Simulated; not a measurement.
# Infrared lines of CsH

CsH, hexagonal, space group P6₃/mmc (No. 194), a = 4.284 Å and c = 7.686 Å. The modes were computed with PBEsol by linear response (a plane-wave cutoff of 420 eV and 9 × 9 × 4 k-points), at the computed lattice constants. Each line is drawn with a width of 12 cm⁻¹, chosen for the plot; the lines are those of transverse modes, and the longitudinal ones of polar modes lie higher.

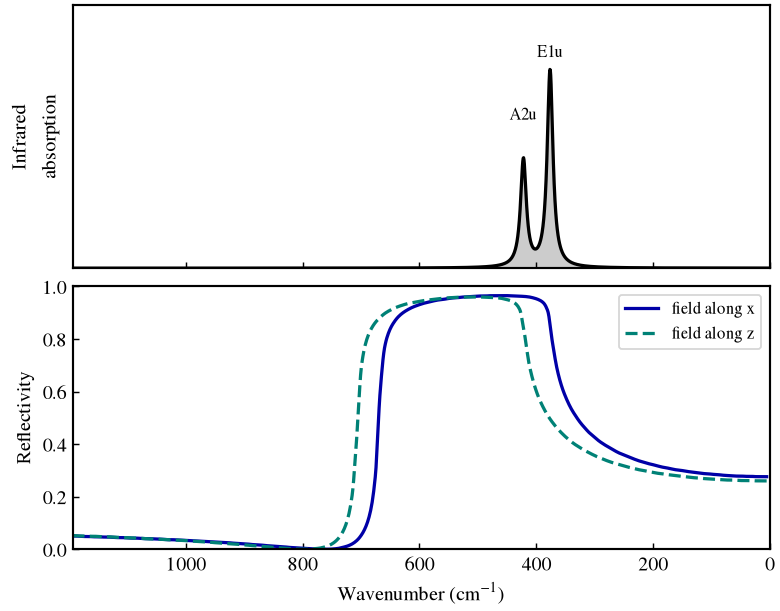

The primitive cell has four atoms, so there are 9 optical modes at the zone centre; they fall on six frequencies. The strongest infrared line is the E1u one at 376.0 cm⁻¹. With the field along x more than 80 % of the light is reflected from about 375 to 655 cm⁻¹: the reststrahlen band. The reflectivity treats each mode as an oscillator whose damping is assumed to be 2 % of its frequency.

```
frequency (cm⁻¹)  modes  infrared (strongest = 100)
            27.5      2                           0
            81.1      1                           0
           376.0      2                         100
           421.6      1                          54
           473.0      2                           0
           714.9      1                           0
```

This is a hypothetical crystal: its structure was drawn up for calculations, not measured.

The run (DFPT phonons, PBEsol, CsH, 4 atoms, k-mesh 9×9×4, cutoff 420 eV) took 79 s on 2 threads of Arm Neoverse V2, shared host.
